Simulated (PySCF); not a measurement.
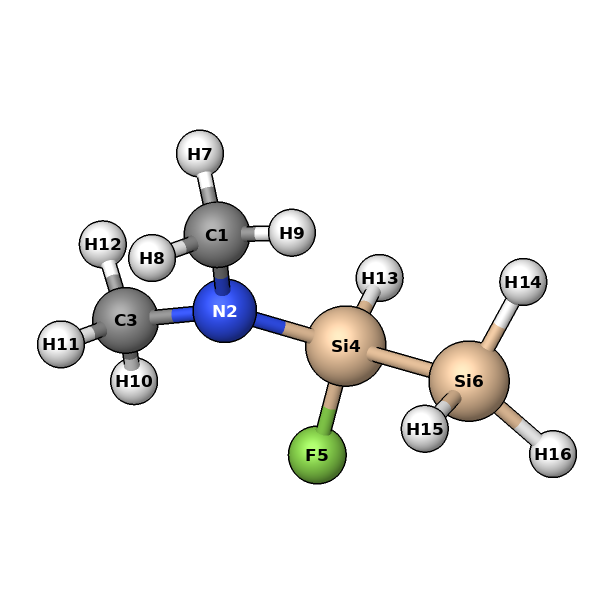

Every bond is drawn as one stick. The geometry was computed by an optimisation with GFN2-xTB. No frequency run is at hand to confirm it as a minimum. Computed with PBE0/pcSseg-1 (PySCF 2.14.0).

List the Mayer bond orders of C1–N2, N2–C3, N2–Si4, Si4–F5, Si4–Si6 (bonds between heavy atoms, one of each equivalent set).

```
   bond  Mayer order  length (Å)
  C1–N2         0.96       1.440
  N2–C3         0.94       1.443
 N2–Si4         1.00       1.717
 Si4–F5         0.89       1.621
Si4–Si6         0.89       2.294
```

The geometry is semi-empirical. Around Si such bond lengths and angles can be off by a tenth of an ångström or more and by several degrees, and values that hang on the shape move with them.

Cost: the PBE0/pcSseg-1 NMR shielding run behind this (16 atoms in its input) took 42 s (wall time) on one thread of Arm Neoverse N1, with a peak memory of 0.74 GiB. The host was shared with other jobs, which can slow a run.
